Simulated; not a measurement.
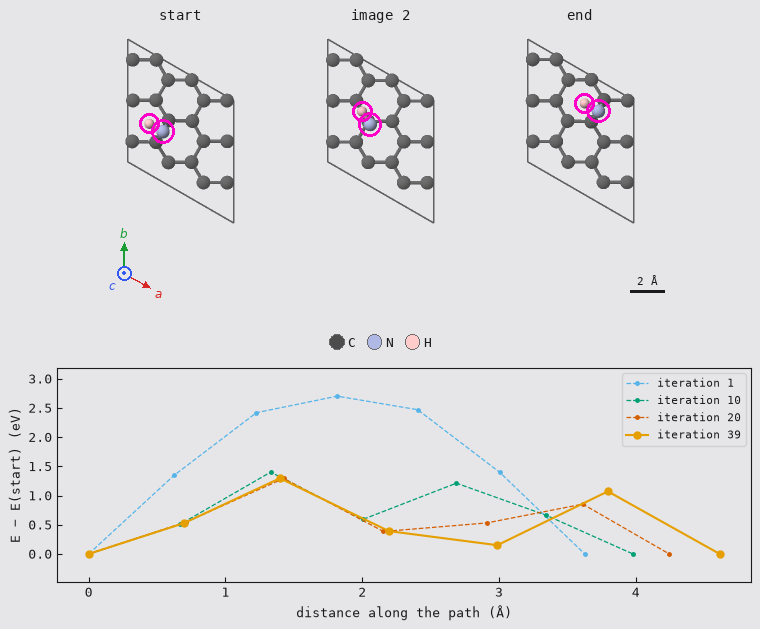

A search for the minimum-energy path of NH on graphene monolayer (20 atoms in the cell) by the nudged elastic band. Images are numbered from 0 (start) to 6 (end). The plot follows the band through its iterations. Style: ball-and-stick. Shown: the simulation cell, with the vacuum cut short (origin moved), along the c axis. The atoms that move most are ringed. Bonds to atoms that aren't drawn are left out.

Theory: DFT PBE, scalar-relativistic, plane waves, PAW. Settings: plane-wave cutoff 420 eV; k-point mesh 2 × 2 × 1; Gaussian smearing 0.05 eV; 5 movable images; climbing image; force threshold 0.05 eV/Å; iteration limit 39; optimiser L-BFGS; starting path by image-dependent pair potential.

Q: How did the profile develop, and is the result final?

A: The result isn't final. The band hadn't converged when the run stopped after 39 iterations. The barrier read from it is provisional, though the highest image hardly moved in the last two iterations. The first iteration put the highest image at 2.70 eV. The two ends have the same energy, and the highest point, image 2, lies 1.30 eV above the start. The profile has 2 maxima (images 2, 5) with a dip at image 4 (+0.15 eV), which on an unconverged band is provisional.

Limits of the set-up: the periodic images lie only 7.4 Å apart, so the values are limited by the cell's size.

Cost: 21 min on 1 thread of Arm Neoverse V2, with other jobs on the host, peak memory 1.1 GiB.
